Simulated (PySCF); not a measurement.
# CH3Br3NNb: NMR shieldings

What do calculations give for the NMR shieldings of CH3Br3NNb (`C[N]=[Nb]([Br])([Br])[Br]`)?

Computed with PySCF 2.14.0 and routines of our own; the level stands in each step. Atoms count from 0.

## 1. The system as given

9 atoms, charge 0, multiplicity 1; geometry from: GFN2-xTB.

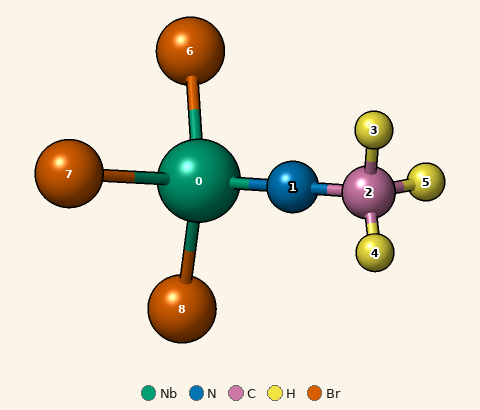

The starting geometry (niobium teal, nitrogen blue, carbon pink, hydrogen yellow, bromine orange); sticks join atoms by distance alone.

## 2. Geometry optimisation at PBE0-D3(BJ)/def2-SVP

What the job is given:

```
{"job": {"xc": "PBE0", "basis": "def2-SVP", "d3": "d3bj", "grid": 1, "maxiter": 30, "shake": 0.03, "kind": "geom"}, "charge": 0, "multiplicity": 1}
Nb     0.065490    -0.073080    -1.421760
N     -0.017410    -0.014620     0.318910
C     -0.065850    -0.012340     1.698160
H      0.479120     0.955920     2.094180
H     -1.035490    -0.170000     2.065230
H      0.616270    -0.804060     2.093540
Br     2.304690     0.008350    -2.298250
Br    -1.086520     1.985560    -2.316320
Br    -1.127560    -1.945160    -2.259360
```

Started as:

```bash
$ OMP_NUM_THREADS=1 python heavy_run.py task.json out
```

This one command runs all jobs of the session in turn.

Output:

```text
step   0  E = -7872.31585457  max force = 0.075172
step   1  E = -7872.32875152  max force = 0.011124
step   2  E = -7872.33013199  max force = 0.003941
step   3  E = -7872.33063428  max force = 0.004852
step   4  E = -7872.33012312  max force = 0.007024
step   5  E = -7872.33061967  max force = 0.004100
step   6  E = -7872.33062872  max force = 0.001907
step   7  E = -7872.33062335  max force = 0.001539
step   8  E = -7872.33061216  max force = 0.001464
step   9  E = -7872.33060513  max force = 0.001409
step  10  E = -7872.33060127  max force = 0.001374
step  11  E = -7872.33059925  max force = 0.001355
step  12  E = -7872.33059822  max force = 0.001345
step  13  E = -7872.33059770  max force = 0.001341
step  14  E = -7872.33059726  max force = 0.001336
step  15  E = -7872.33059682  max force = 0.001332
step  16  E = -7872.33059638  max force = 0.001328
step  17  E = -7872.33059594  max force = 0.001323
step  18  E = -7872.33059549  max force = 0.001319
step  19  E = -7872.33059502  max force = 0.001314
step  20  E = -7872.33059456  max force = 0.001309
step  21  E = -7872.33059411  max force = 0.001305
step  22  E = -7872.33059366  max force = 0.001300
step  23  E = -7872.33059317  max force = 0.001295
step  24  E = -7872.33059271  max force = 0.001290
step  25  E = -7872.33059225  max force = 0.001286
step  26  E = -7872.33059179  max force = 0.001281
step  27  E = -7872.33059132  max force = 0.001276
step  28  E = -7872.33059085  max force = 0.001271
step  29  E = -7872.33059034  max force = 0.001265
step  30  E = -7872.33058987  max force = 0.001260
optimisation not converged
```

Wall time 8.4 min (1 thread of Intel Xeon 6975P-C, shared host); peak memory 0.96 GiB.

Relaxation path: (the energy doesn't fall at every step)

```
step  energy from step 0 (eV)  largest force component (eV/Å)
   0                   0.0000                          3.8655
   1                  -0.3509                          0.5720
   2                  -0.3885                          0.2027
   3                  -0.4022                          0.2495
   4                  -0.3883                          0.3612
   5                  -0.4018                          0.2108
   6                  -0.4020                          0.0981
   7                  -0.4019                          0.0791
   8                  -0.4016                          0.0753
   9                  -0.4014                          0.0725
  10                  -0.4013                          0.0707
  11                  -0.4012                          0.0697
  12                  -0.4012                          0.0692
  13                  -0.4012                          0.0690
  14                  -0.4012                          0.0687
  15                  -0.4012                          0.0685
  16                  -0.4011                          0.0683
  17                  -0.4011                          0.0680
  18                  -0.4011                          0.0678
  19                  -0.4011                          0.0676
  20                  -0.4011                          0.0673
  21                  -0.4011                          0.0671
  22                  -0.4011                          0.0668
  23                  -0.4011                          0.0666
  24                  -0.4010                          0.0663
  25                  -0.4010                          0.0661
  26                  -0.4010                          0.0659
  27                  -0.4010                          0.0656
  28                  -0.4010                          0.0654
  29                  -0.4010                          0.0650
  30                  -0.4010                          0.0648
```

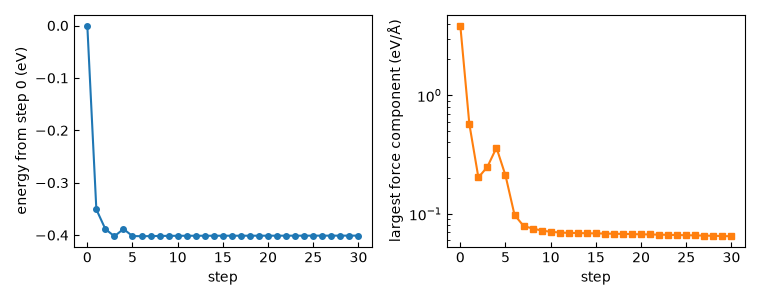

Energy and largest force along the relaxation.

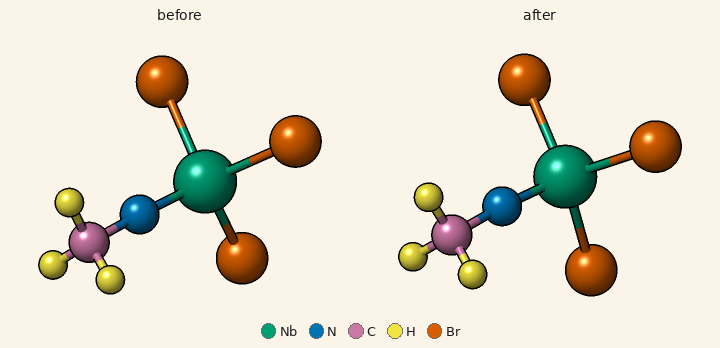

The geometry before (left) and after (right).

Close pairs (by a distance rule), those that changed most:

```csv
bond,before (Å),after (Å),change (Å)
C2–H3,1.180,1.102,-0.077
Nb0–Br7,2.523,2.446,-0.077
Nb0–Br8,2.373,2.437,+0.065
C2–H4,1.049,1.103,+0.054
Nb0–Br6,2.406,2.443,+0.037
N1–C2,1.380,1.416,+0.036
Nb0–N1,1.744,1.722,-0.022
C2–H5,1.117,1.103,-0.014
```

The end geometry stands in the next job.

The optimisation stopped before it met its thresholds, so this geometry is not quite a stationary point, and what follows inherits that.

```
                         at the end point                value
  point group (found at 0.08 Å tolerance)                   C1
rotational constants (GHz, main isotopes)  0.546, 0.534, 0.386
                        dipole moment (D)                 2.69
```

## 3. NMR shieldings: PBE0/pcSseg-1 Br:us-x2c-TZVPall-2c Nb:us-x2c-TZVPall-2c, spin–orbit

What the job is given:

```
{"job": {"kind": "hnmr", "xc": "PBE0", "basis": {"default": "pcSseg-1", "Br": "us-x2c-TZVPall-2c", "Nb": "us-x2c-TZVPall-2c"}, "rel": "so"}, "charge": 0, "multiplicity": 1}
Nb     0.010020    -0.043994    -1.490581
N      0.021739     0.060647     0.227994
C      0.020995     0.053745     1.644168
H      0.420646     1.001598     2.039839
H     -1.006567    -0.070576     2.025524
H      0.635131    -0.778801     2.026224
Br     2.348437    -0.127670    -2.192229
Br    -1.106305     1.943118    -2.378721
Br    -1.211357    -2.107496    -1.927888
```

With the program's defaults for keys left out, this is: PBE0/pcSseg-1 Br:us-x2c-TZVPall-2c Nb:us-x2c-TZVPall-2c GIAO NMR shielding, X2C with spin-orbit coupling, screened-nuclear two-electron part, Gaussian nuclei, gas phase.

Output:

```text
spin-free SCF
coarse grid: 47888 points
cycle   1  E = -11731.8993493044  dE =  1.524e-01  |g| = 5.776e-01  |ddm| = 1.806e+01
cycle   2  E = -11731.8194356478  dE =  7.991e-02  |g| = 7.463e-01  |ddm| = 9.237e-01
cycle   3  E = -11731.9259597384  dE = -1.065e-01  |g| = 3.148e-01  |ddm| = 7.124e-01
cycle   4  E = -11731.9398671647  dE = -1.391e-02  |g| = 2.150e-01  |ddm| = 2.688e-01
cycle   5  E = -11731.9491138386  dE = -9.247e-03  |g| = 4.163e-02  |ddm| = 1.374e-01
cycle   6  E = -11731.9494904264  dE = -3.766e-04  |g| = 1.209e-02  |ddm| = 3.526e-02
cycle   7  E = -11731.9495034446  dE = -1.302e-05  |g| = 9.505e-04  |ddm| = 5.981e-03
cycle   8  E = -11731.9495036159  dE = -1.714e-07  |g| = 4.601e-04  |ddm| = 9.482e-04
final grid: 91944 points
cycle   9  E = -11731.9488576483  dE = -3.486e-07  |g| = 6.908e-04  |ddm| = 2.653e-03
cycle  10  E = -11731.9488574161  dE =  2.322e-07  |g| = 1.189e-03  |ddm| = 1.133e-03
cycle  11  E = -11731.9488576578  dE = -2.417e-07  |g| = 6.106e-04  |ddm| = 9.316e-04
cycle  12  E = -11731.9488577273  dE = -6.942e-08  |g| = 1.498e-04  |ddm| = 3.741e-04
cycle  13  E = -11731.9488577307  dE = -3.411e-09  |g| = 8.270e-05  |ddm| = 1.478e-04
converged SCF energy = -11731.9488577307
two-component SCF
cycle   1  E = -11731.5662187894  dE = -1.173e+04  |FDS-SDF| = 2.485e+01
cycle   2  E = -11732.3990056744  dE = -8.328e-01  |FDS-SDF| = 2.308e-01
cycle   3  E = -11732.3995669954  dE = -5.613e-04  |FDS-SDF| = 7.697e-03
cycle   4  E = -11732.3996078348  dE = -4.084e-05  |FDS-SDF| = 4.674e-03
cycle   5  E = -11732.3996120106  dE = -4.176e-06  |FDS-SDF| = 4.749e-03
cycle   6  E = -11732.3996180367  dE = -6.026e-06  |FDS-SDF| = 2.141e-03
cycle   7  E = -11732.3996198678  dE = -1.831e-06  |FDS-SDF| = 3.196e-04
cycle   8  E = -11732.3996199306  dE = -6.283e-08  |FDS-SDF| = 1.473e-04
cycle   9  E = -11732.3996199377  dE = -7.054e-09  |FDS-SDF| = 5.846e-05
converged, E = -11732.3996199377

Field gradients (au) and densities at the nuclei (bohr^-3)
atom        Vxx        Vyy        Vzz        centre      nuclear mean
  0 Nb     0.4730     0.5123    -0.9853      74549.201      74375.544
  1 N     -0.0598    -0.0696     0.1293        186.327        186.327
  2 C     -0.1419    -0.1429     0.2848        114.387        114.387
  3 H     -0.1338    -0.1490     0.2828          0.379          0.379
  4 H     -0.1328    -0.1483     0.2811          0.378          0.378
  5 H     -0.1328    -0.1486     0.2814          0.378          0.378
  6 Br    -0.2012    -1.8046     2.0058      39257.862      39229.392
  7 Br    -0.2208    -1.7775     1.9983      39257.859      39229.389
  8 Br    -0.1569    -1.8342     1.9911      39257.859      39229.389
without picture change
  0 Nb                          -0.9381                    131315.718
  6 Br                           2.0700                     60005.044
  7 Br                           2.0623                     60005.040
  8 Br                           2.0548                     60005.039

Core orbital energies (eV)
atom   shell        mean    spread
  0 Nb 1s       -18860.528   0.000
  0 Nb 2s        -2660.248   0.000
  0 Nb 3s         -455.077   0.000
  0 Nb 4s          -65.582   0.000
  0 Nb 2p1/2     -2439.359   0.000
  0 Nb 2p3/2     -2343.761   0.026
  0 Nb 3p1/2      -371.589   0.000
  0 Nb 3p3/2      -355.876   0.051
  0 Nb 4p1/2       -41.861   0.000
  0 Nb 4p3/2       -39.707   0.184
  0 Nb 3d3/2      -208.600   0.038
  0 Nb 3d5/2      -205.743   0.046
  6 Br 1s       -13365.938   0.000
  6 Br 2s        -1755.085   0.000
  6 Br 3s         -247.261   0.000
  6 Br 4s          -22.326   0.000
  6 Br 2p1/2     -1578.647   0.000
  6 Br 2p3/2     -1531.399   0.018
  6 Br 3p1/2      -185.535   0.000
  6 Br 3p3/2      -178.611   0.060
  6 Br 3d3/2       -71.581   0.072
  6 Br 3d5/2       -70.525   0.096
  7 Br 1s       -13365.923   0.000
  7 Br 2s        -1755.071   0.000
  7 Br 3s         -247.246   0.000
  7 Br 4s          -22.308   0.000
  7 Br 2p1/2     -1578.633   0.000
  7 Br 2p3/2     -1531.385   0.018
  7 Br 3p1/2      -185.520   0.000
  7 Br 3p3/2      -178.597   0.059
  7 Br 3d3/2       -71.566   0.071
  7 Br 3d5/2       -70.510   0.095
  8 Br 1s       -13365.962   0.000
  8 Br 2s        -1755.111   0.000
  8 Br 3s         -247.287   0.000
  8 Br 4s          -22.360   0.000
  8 Br 2p1/2     -1578.673   0.000
  8 Br 2p3/2     -1531.425   0.018
  8 Br 3p1/2      -185.561   0.000
  8 Br 3p3/2      -178.637   0.060
  8 Br 3d3/2       -71.606   0.073
  8 Br 3d5/2       -70.551   0.097

vertical triplet (scalar unrestricted SCF): 3.266 eV

Shielding tensors (ppm)
atom      isotropic    diamagn.    paramagn.     s11        s22        s33       span
  0 Nb     -113.21     3656.44    -3769.65    -949.28     295.05     314.60    1263.88
  1 N      -215.61      330.92     -546.53    -379.35    -374.60     107.12     486.47
  2 C       125.11      246.64     -121.53      94.17      94.63     186.55      92.38
  3 H        26.91       27.60       -0.69      24.49      25.77      30.47       5.98
  4 H        26.76       27.75       -0.99      24.58      25.72      29.99       5.41
  5 H        26.72       27.75       -1.03      24.64      25.65      29.88       5.24
  6 Br     1942.74     2988.58    -1045.84     585.86    2478.66    2763.70    2177.84
  7 Br     1947.71     2988.60    -1040.89     617.06    2457.83    2768.24    2151.18
  8 Br     1939.26     2988.61    -1049.35     548.51    2504.13    2765.14    2216.63
```

Wall time 13 min (1 thread of Intel Xeon 6975P-C, shared host); peak memory 2.6 GiB.

In short:

| quantity | value |
| --- | --- |
| energy from spin-orbit coupling | -0.4508 Eh |

## 4. NMR shieldings: PBE0/pcSseg-1 Br:us-x2c-TZVPall-2c Nb:us-x2c-TZVPall-2c, spin-free

Settings changed since step 3:

```diff
@@ -1,2 +1,2 @@
-{"job": {"kind": "hnmr", "xc": "PBE0", "basis": {"default": "pcSseg-1", "Br": "us-x2c-TZVPall-2c", "Nb": "us-x2c-TZVPall-2c"}, "rel": "so"}, "charge": 0, "multiplicity": 1}
+{"job": {"kind": "hnmr", "xc": "PBE0", "basis": {"default": "pcSseg-1", "Br": "us-x2c-TZVPall-2c", "Nb": "us-x2c-TZVPall-2c"}, "rel": "sf"}, "charge": 0, "multiplicity": 1}
 Nb     0.010020    -0.043994    -1.490581
```

With the program's defaults for keys left out, this is: PBE0/pcSseg-1 Br:us-x2c-TZVPall-2c Nb:us-x2c-TZVPall-2c GIAO NMR shielding, spin-free X2C, Gaussian nuclei, gas phase.

Output:

```text
spin-free SCF
coarse grid: 47888 points
cycle   1  E = -11731.8993493044  dE =  1.524e-01  |g| = 5.776e-01  |ddm| = 1.806e+01
cycle   2  E = -11731.8194356478  dE =  7.991e-02  |g| = 7.463e-01  |ddm| = 9.237e-01
cycle   3  E = -11731.9259597384  dE = -1.065e-01  |g| = 3.148e-01  |ddm| = 7.124e-01
cycle   4  E = -11731.9398671647  dE = -1.391e-02  |g| = 2.150e-01  |ddm| = 2.688e-01
cycle   5  E = -11731.9491138386  dE = -9.247e-03  |g| = 4.163e-02  |ddm| = 1.374e-01
cycle   6  E = -11731.9494904264  dE = -3.766e-04  |g| = 1.209e-02  |ddm| = 3.526e-02
cycle   7  E = -11731.9495034446  dE = -1.302e-05  |g| = 9.505e-04  |ddm| = 5.981e-03
cycle   8  E = -11731.9495036159  dE = -1.714e-07  |g| = 4.601e-04  |ddm| = 9.482e-04
final grid: 91944 points
cycle   9  E = -11731.9488576483  dE = -3.486e-07  |g| = 6.908e-04  |ddm| = 2.653e-03
cycle  10  E = -11731.9488574161  dE =  2.322e-07  |g| = 1.189e-03  |ddm| = 1.133e-03
cycle  11  E = -11731.9488576578  dE = -2.417e-07  |g| = 6.106e-04  |ddm| = 9.316e-04
cycle  12  E = -11731.9488577273  dE = -6.942e-08  |g| = 1.498e-04  |ddm| = 3.741e-04
cycle  13  E = -11731.9488577307  dE = -3.411e-09  |g| = 8.270e-05  |ddm| = 1.478e-04
converged SCF energy = -11731.9488577307
check of the scalar solution
cycle   1  E = -11731.9488577308  dE = -1.173e+04  |FDS-SDF| = 2.494e+00
cycle   2  E = -11731.9493148978  dE = -4.572e-04  |FDS-SDF| = 2.155e-03
cycle   3  E = -11731.9493148906  dE =  7.152e-09  |FDS-SDF| = 2.250e-04
cycle   4  E = -11731.9493148691  dE =  2.152e-08  |FDS-SDF| = 3.938e-04
cycle   5  E = -11731.9493149010  dE = -3.187e-08  |FDS-SDF| = 7.298e-05
cycle   6  E = -11731.9493149019  dE = -9.204e-10  |FDS-SDF| = 7.169e-06
converged, E = -11731.9493149019

Field gradients (au) and densities at the nuclei (bohr^-3)
atom        Vxx        Vyy        Vzz        centre      nuclear mean
  0 Nb     0.4749     0.5144    -0.9892      74529.870      74356.215
  1 N     -0.0595    -0.0693     0.1288        186.327        186.327
  2 C     -0.1420    -0.1430     0.2851        114.387        114.387
  3 H     -0.1338    -0.1490     0.2828          0.379          0.379
  4 H     -0.1328    -0.1483     0.2811          0.378          0.378
  5 H     -0.1328    -0.1486     0.2814          0.378          0.378
  6 Br    -0.2007    -1.8065     2.0073      39255.199      39226.729
  7 Br    -0.2204    -1.7794     1.9998      39255.196      39226.726
  8 Br    -0.1564    -1.8360     1.9924      39255.195      39226.725
without picture change
  0 Nb                          -0.9426                    131317.962
  6 Br                           2.0729                     60005.582
  7 Br                           2.0652                     60005.578
  8 Br                           2.0575                     60005.577

Core orbital energies (eV)
atom   shell        mean    spread
  0 Nb 1s       -18861.050   0.000
  0 Nb 2s        -2660.358   0.000
  0 Nb 3s         -455.110   0.000
  0 Nb 4s          -65.597   0.000
  0 Nb 2p        -2374.902   0.040
  0 Nb 3p         -361.006   0.077
  0 Nb 4p          -40.418   0.254
  0 Nb 3d         -206.904   0.052
  6 Br 1s       -13366.137   0.000
  6 Br 2s        -1755.122   0.000
  6 Br 3s         -247.268   0.000
  6 Br 4s          -22.327   0.000
  6 Br 2p        -1546.897   0.030
  6 Br 3p         -180.881   0.103
  6 Br 3d          -70.950   0.108
  7 Br 1s       -13366.123   0.000
  7 Br 2s        -1755.108   0.000
  7 Br 3s         -247.253   0.000
  7 Br 4s          -22.309   0.000
  7 Br 2p        -1546.883   0.030
  7 Br 3p         -180.866   0.101
  7 Br 3d          -70.935   0.104
  8 Br 1s       -13366.162   0.000
  8 Br 2s        -1755.147   0.000
  8 Br 3s         -247.294   0.000
  8 Br 4s          -22.361   0.000
  8 Br 2p        -1546.923   0.030
  8 Br 3p         -180.907   0.103
  8 Br 3d          -70.976   0.107

Shielding tensors (ppm)
atom      isotropic    diamagn.    paramagn.     s11        s22        s33       span
  0 Nb     -491.96     3888.76    -4380.72   -1256.19    -118.17    -101.52    1154.67
  1 N      -208.87      330.64     -539.50    -372.47    -368.75     114.62     487.09
  2 C       124.71      246.26     -121.55      94.13      94.68     185.32      91.19
  3 H        27.17       27.60       -0.43      24.66      25.75      31.10       6.44
  4 H        27.03       27.75       -0.72      24.68      25.77      30.63       5.94
  5 H        26.98       27.75       -0.77      24.71      25.71      30.51       5.79
  6 Br     1605.73     3137.73    -1532.00     160.51    2171.74    2484.95    2324.43
  7 Br     1611.31     3137.75    -1526.44     194.08    2150.73    2489.11    2295.03
  8 Br     1602.26     3137.77    -1535.51     121.90    2198.07    2486.81    2364.90
```

It took 3.1 min on 1 thread of Intel Xeon 6975P-C, shared host; peak memory 2 GiB.

## 5. Shieldings side by side

```
                                                                        run     Nb0     Br6     Br8     Br7      N1     C2    H4     time
step 3, PBE0/pcSseg-1 Br:us-x2c-TZVPall-2c Nb:us-x2c-TZVPall-2c, spin–orbit  -113.2  1942.7  1939.3  1947.7  -215.6  125.1  26.8   13 min
 step 4, PBE0/pcSseg-1 Br:us-x2c-TZVPall-2c Nb:us-x2c-TZVPall-2c, spin-free  -492.0  1605.7  1602.3  1611.3  -208.9  124.7  27.0  3.1 min
```

## 6. What came out

| quantity | value |
| --- | --- |
| point group | C1 |
| rotational constants (main isotopes) | 0.55, 0.53, 0.39 GHz |
| energy from spin-orbit coupling (step 3, PBE0/pcSseg-1 Br:us-x2c-TZVPall-2c Nb:us-x2c-TZVPall-2c, spin–orbit) | -0.4508 Eh |
| shieldings (step 3, PBE0/pcSseg-1 Br:us-x2c-TZVPall-2c Nb:us-x2c-TZVPall-2c, spin–orbit) | Nb0 -113.2, N1 -215.6, C2 125.1, Br6 1942.7, Br7 1947.7, Br8 1939.3 ppm |
| shieldings (step 4, PBE0/pcSseg-1 Br:us-x2c-TZVPall-2c Nb:us-x2c-TZVPall-2c, spin-free) | Nb0 -492.0, N1 -208.9, C2 124.7, Br6 1605.7, Br7 1611.3, Br8 1602.3 ppm |

**Reading.** The start was shaken at random, so part of the energy gained undoes that. The optimisation took 30 steps and gained 0.401 eV; among the close pairs (by a distance rule), C2–H3 changed most, from 1.180 to 1.102 Å. A contracted two-component basis is stiff near heavy nuclei, so the absolute shieldings of the heavy atoms from it are rough. Nb0 moves most between the runs, by 379 ppm; the labels say what changes from run to run.
